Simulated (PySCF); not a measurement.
```xyz
12
charge 0, multiplicity 1
C    -1.9804    0.3845    0.2104
C    -0.7971   -0.1137    0.5648
C     0.2661   -0.5389   -0.3964
C     1.5886    0.1475   -0.1557
F     2.5080   -0.2660   -1.0324
F     2.0589   -0.1135    1.0710
F     1.4892    1.4732   -0.2715
H    -2.7224    0.6657    0.9615
H    -2.2514    0.5290   -0.8404
H    -0.5589   -0.2406    1.6271
H     0.4623   -1.6206   -0.3090
H    -0.0274   -0.3355   -1.4369
```

What structure does this define?

The molecule is C4H5F3. SMILES: `C=CCC(F)(F)F`. It has no ring. Among its groups: alkene, C–F bond. This geometry has C1 symmetry. Coordination: 2 C trigonal planar; 2 C tetrahedral.

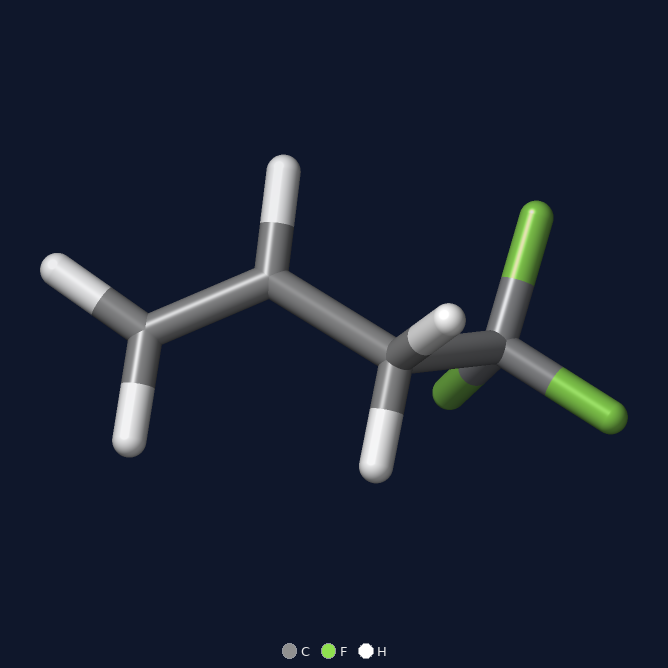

Simulated data, not a measurement (program: PySCF).

Run time: the PBE0/6-31G NMR shielding run behind this (12 atoms in its input) took 6.3 s of wall time on one thread of Arm Neoverse V1, with a peak memory of 0.47 GiB. The host was shared with other jobs.
